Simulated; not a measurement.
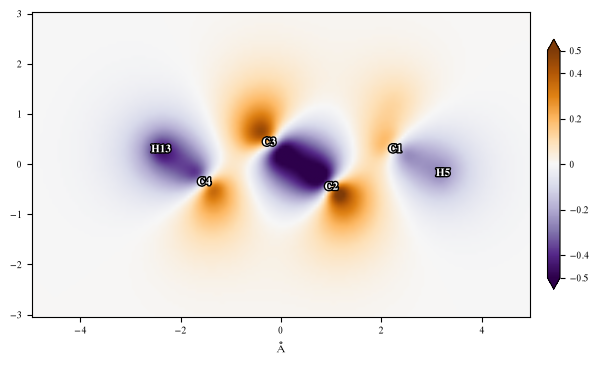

Figure. C4H9 (SMILES [CH2]CCC) (doublet). The HOMO−1 (β) on the plane of atoms C3, C4 and H13 (values in Å⁻³ᐟ²; the overall sign is arbitrary).

Geometry: PBE0-D4/def2-TZVP.

All numbers below come from UKS PBE0-D4/def2-TZVPP.

Input

```
crystal:
  periodic: [false, false, false]
  atoms:
    - {symbol: C, position_ang: [-1.046403, 1.709672, -0.541572]}
    - {symbol: C, position_ang: [-0.615570, 0.294019, -0.535790]}
    - {symbol: C, position_ang: [0.503005, -0.006391, 0.453133]}
    - {symbol: C, position_ang: [0.905545, -1.470010, 0.463030]}
    - {symbol: H, position_ang: [-1.626092, 2.114481, -1.361511]}
    - {symbol: H, position_ang: [-0.896320, 2.336823, 0.329362]}
    - {symbol: H, position_ang: [-0.306291, -0.007790, -1.545501]}
    - {symbol: H, position_ang: [-1.474174, -0.359885, -0.302116]}
    - {symbol: H, position_ang: [0.180951, 0.296497, 1.455908]}
    - {symbol: H, position_ang: [1.370074, 0.617170, 0.210671]}
    - {symbol: H, position_ang: [1.257251, -1.788860, -0.522345]}
    - {symbol: H, position_ang: [0.060413, -2.109838, 0.732782]}
    - {symbol: H, position_ang: [1.708209, -1.660688, 1.178848]}
basis:
  gaussian: {orbitals: def2-TZVPP}
magnetization: {spin_polarized: true, initial_magnetization: 1}
hamiltonian: {xc: pbe0, dispersion: d4}
output: {orbitals: {seedname: orbitals}}
```

Run with:

```sh
dft run in.yaml --threads 4 --pin off --events-out ev --progress --plain --max-ram 10444MiB
```

Describe this orbital and give its energy.

Answer. It lies mainly on C3 (about 25 %), C2 (about 20 %), C4 (about 15 %), H10 (about 10 %), H12 (about 5 %) and H13 (about 5 %). Its energy is −9.29 eV.

A run of the PBE0-D4/def2-TZVPP single point behind this (13 atoms in its input) needed 4.6 s (wall time) on 4 threads of Arm Neoverse V1. The host was shared, so the time is rough. The program was a development build.
